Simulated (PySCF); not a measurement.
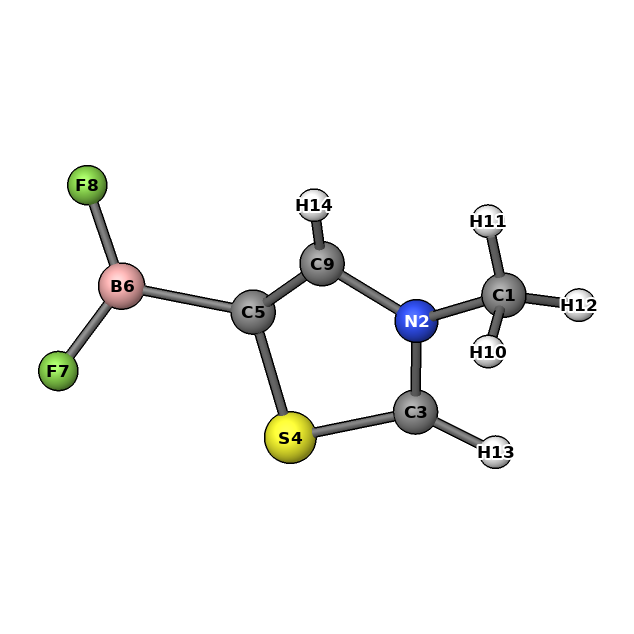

The questions are on isotropic NMR shieldings of the C atoms. The species has charge +1 and is a spin singlet. Geometry: a frame of a GFN2-xTB molecular-dynamics simulation, not a minimum. Method: GIAO PBE0/pcSseg-1 NMR shielding, non-relativistic, gas phase (PySCF 2.14.0).

Which C atom is the most shielded (lowest chemical shift)?

Answer. C1 (140.5 ppm).

Which C atom is the least shielded (highest chemical shift)?

Answer. C3 (12.3 ppm).

How wide is the range of C shifts?

Answer. 128.2 ppm.

List the isotropic NMR shieldings of the C atoms.

| atom | σ (ppm) |
| --- | --- |
| C1 | 140.5 |
| C3 | 12.3 |
| C5 | 29.4 |
| C9 | 38.3 |

The PBE0/pcSseg-1 NMR shielding run behind this (14 atoms in its input) needed 68 s of wall time on one thread (processor not recorded).
